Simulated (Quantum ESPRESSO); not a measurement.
# Infrared lines of SnCl₂

SnCl₂ in the trigonal space group P3̄m1, a = 4.172 Å and c = 6.155 Å. The modes were computed with PBEsol in Quantum ESPRESSO (a plane-wave cutoff of 980 eV and 9 × 9 × 4 k-points), at the computed lattice constants. Each line is drawn with a width of 4 cm⁻¹, chosen for the plot; the lines are those of transverse modes, and the longitudinal ones of polar modes lie higher.

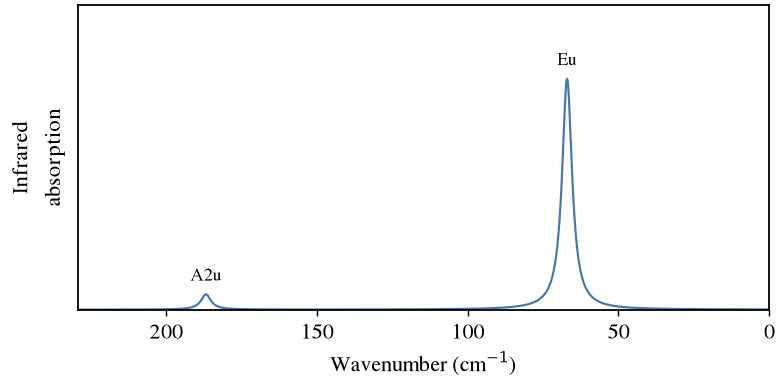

Of the 9 modes at the zone centre three are acoustic. The other 6 lie at four frequencies. In the infrared spectrum the Eu mode at 67.0 cm⁻¹ stands out.

| frequency (cm⁻¹) | modes | symmetry | infrared (strongest = 100) |
| --- | --- | --- | --- |
| 67.0 | 2 | Eu | 100 |
| 148.0 | 2 | Eg | 0 |
| 176.4 | 1 | A1g | 0 |
| 186.8 | 1 | A2u | 6.6 |

This is a hypothetical crystal: its structure was drawn up for calculations, not measured. Its layers are held together partly by dispersion forces, which PBEsol leaves out, so spacings and soft modes between them are uncertain.

Wall times in the study that this comes from, which may hold more runs than are used here (PBEsol, SnCl2, 3 atoms, k-mesh 9×9×4, cutoff 72 Ry), on shared hosts:

| program | run | hardware | wall time |
| --- | --- | --- | --- |
| Quantum ESPRESSO's pw.x | SCF | 4 MPI ranks of Arm Neoverse V1 | 27 s |
| Quantum ESPRESSO's ph.x | phonons by linear response | 4 MPI ranks of Arm Neoverse V1 | 12 min |
| Quantum ESPRESSO's dynmat.x | zone-centre modes, IR and Raman | 1 thread of Arm Neoverse V1 | 0.46 s |

Each time is that of one step. Some steps read the files of earlier runs, which need not all be listed here.

[This study's Quantum ESPRESSO runs used version 7.5.]
